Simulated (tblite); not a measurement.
**Energy and gradient calculation of C₃H₅FZn**

System: C₃H₅FZn.
Method: IPEA1-xTB, U-SCC (tblite 0.8.0).

The geometry comes from this level: PBE0-D4/def2-TZVP.

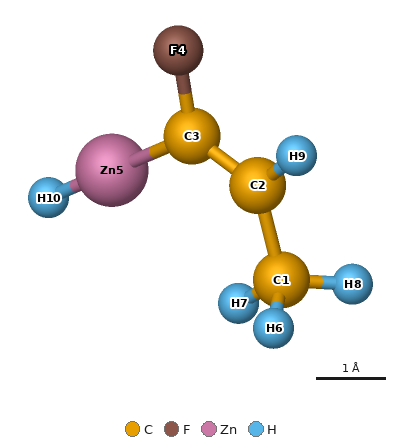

Fig. 1: The input geometry (ball-and-stick view, seen at a tilt; atoms are numbered from 1 in the order of the input). Sticks mark near contacts. Bond lengths as drawn: C–C 1.33 to 1.49 Å, C–F 1.37 Å, C–H 1.09 Å, C–Zn 1.94 Å and H–Zn 1.54 Å.

**Results in brief**

- outcome: converged
- total energy: −16.068974 hartree
- basis functions: 34
- largest force: 1.482 eV/Å
- HOMO: −11.39 eV
- LUMO: −6.57 eV
- dipole moment: 2.75 D
- hardware: 1 thread of Intel Xeon @ 2.50GHz (Skylake/Cascade Lake), 189 GiB of memory available, shared host
- peak memory: 0.067 GiB

**Input (run.py)**
```python
"""IPEA1-xTB energy and gradient"""
import json
import numpy as np
from tblite.interface import Calculator
from tblite.interface import symbols_to_numbers

geometry = """
C     -0.388300    -0.860600     0.999300
C      0.653800    -0.678000    -0.048800
C      0.695900     0.359400    -0.877700
F      1.715900     0.386600    -1.787600
Zn    -0.524600     1.868100    -0.965400
H      0.056100    -0.913100     1.997800
H     -1.112400    -0.039800     1.003400
H     -0.945200    -1.790500     0.849300
H      1.424300    -1.443000    -0.136200
H     -1.492400     3.059700    -1.031200
"""
lines = [l.split() for l in geometry.strip().splitlines()]
symbols = [l[0] for l in lines]
numbers = np.array(symbols_to_numbers(symbols))
positions = np.array([l[1:4] for l in lines], float) / 0.5291772

xtb = Calculator("IPEA1-xTB", numbers, positions, charge=0, uhf=0)
xtb.set("accuracy", 0.1)
xtb.add("spin-polarization", 1.0)
result = xtb.singlepoint()

print(f"E(total): {result.get('energy'):.8f} Eh")
eps = np.atleast_2d(result.get("orbital-energies")) * 27.211386
occ = np.atleast_2d(result.get("orbital-occupations"))
filled = occ.sum(axis=0) if eps.shape[0] == 1 else occ[0]
homo = np.nonzero(filled > 0.5)[0].max()
print("  MO   occupation   energy/eV")
for i in range(max(0, homo - 4), min(eps.shape[1], homo + 5)):
    print(f"{i + 1:4d} {filled[i]:10.4f} {eps[0, i]:12.4f}")
mu = result.get("dipole") * 2.541746
print(f"Dipole moment: {np.linalg.norm(mu):.4f} D, components " + " ".join(f"{c:.4f}" for c in mu))
q = result.get("charges")
g = result.get("gradient")
print("atom     charge      dE/dx        dE/dy        dE/dz   (Eh/bohr)")
for i, s in enumerate(symbols):
    print(f"{s:<2}{i + 1:<3} {q[i]:9.4f} {g[i, 0]:12.7f} {g[i, 1]:12.7f} {g[i, 2]:12.7f}")
print(f"gradient norm {np.linalg.norm(g):.6f} Eh/bohr")
out = {k: np.asarray(result.get(k)).tolist() for k in ("energy", "gradient", "charges", "dipole", "orbital-energies", "orbital-occupations")}
out.update(symbols=symbols, positions=(positions * 0.529177210903).tolist())
json.dump(out, open("results.json", "w"))
```

Run as:
```bash
python run.py
```

**What the program printed**
```
------------------------------------------------------------
  cycle        total energy    energy error   density error
------------------------------------------------------------
      1     -15.98822231424  -1.6197809E+01   3.8133380E-01
      2     -16.06322831343  -7.5005999E-02   2.0847483E-01
      3     -16.03007938263   3.3148931E-02   8.5485814E-02
      4     -16.03455769970  -4.4783171E-03   5.6520237E-02
      5     -16.06844741454  -3.3889715E-02   6.4349790E-03
      6     -16.06895458305  -5.0716851E-04   1.4257628E-03
      7     -16.06897319430  -1.8611253E-05   3.7552253E-04
      8     -16.06897416828  -9.7397612E-07   1.1954401E-04
      9     -16.06897419662  -2.8336046E-08   2.8468896E-05
     10     -16.06897419810  -1.4792079E-09   8.9503235E-06
     11     -16.06897419881  -7.1183592E-10   8.7289675E-07
------------------------------------------------------------

 total:                                   0.019 sec
E(total): -16.06897420 Eh
  MO   occupation   energy/eV
   9     1.0000     -14.2893
  10     1.0000     -14.0019
  11     1.0000     -13.5097
  12     1.0000     -11.7434
  13     1.0000     -11.3938
  14     0.0000      -6.5656
  15     0.0000      -6.4323
  16     0.0000      -5.5816
  17     0.0000      -4.8514
Dipole moment: 2.7521 D, components -1.4417 -1.0792 2.0811
atom     charge      dE/dx        dE/dy        dE/dz   (Eh/bohr)
C 1     -0.0595   -0.0002942    0.0013881   -0.0007287
C 2     -0.0360   -0.0083257    0.0049164    0.0034788
C 3      0.0190   -0.0097182    0.0088758    0.0016910
F 4     -0.2113    0.0009738    0.0038970   -0.0038178
Zn5      0.2375    0.0190089   -0.0216525   -0.0000386
H 6      0.0372   -0.0019720   -0.0003112    0.0002668
H 7      0.0269   -0.0004660   -0.0020672    0.0019700
H 8      0.0372   -0.0007351    0.0007688    0.0016990
H 9      0.0495    0.0044733    0.0012873   -0.0048760
H 10    -0.1005   -0.0029448    0.0028975    0.0003554
gradient norm 0.034988 Eh/bohr
```

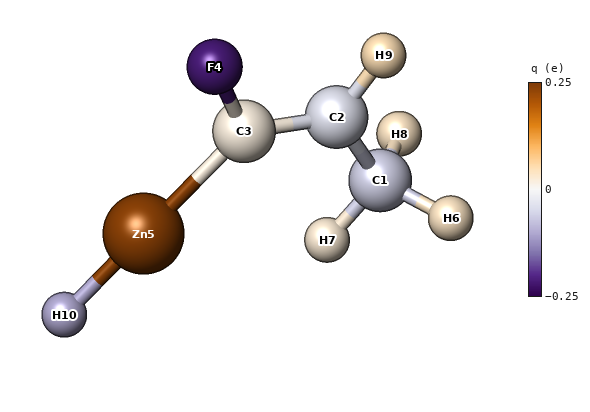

Fig. 2: Mulliken charges, as the colour of each atom (ball-and-stick view, seen at a tilt; atoms are numbered from 1 in the order of the input). By element: C −0.06 to +0.02, F −0.21, Zn +0.24 and H −0.10 to +0.05 e.

The tblite run behind this (10 atoms in its input) took 0.49 s on one thread of Intel Xeon at 2.5 GHz (Skylake/Cascade Lake). The machine was shared, so the time is rough.
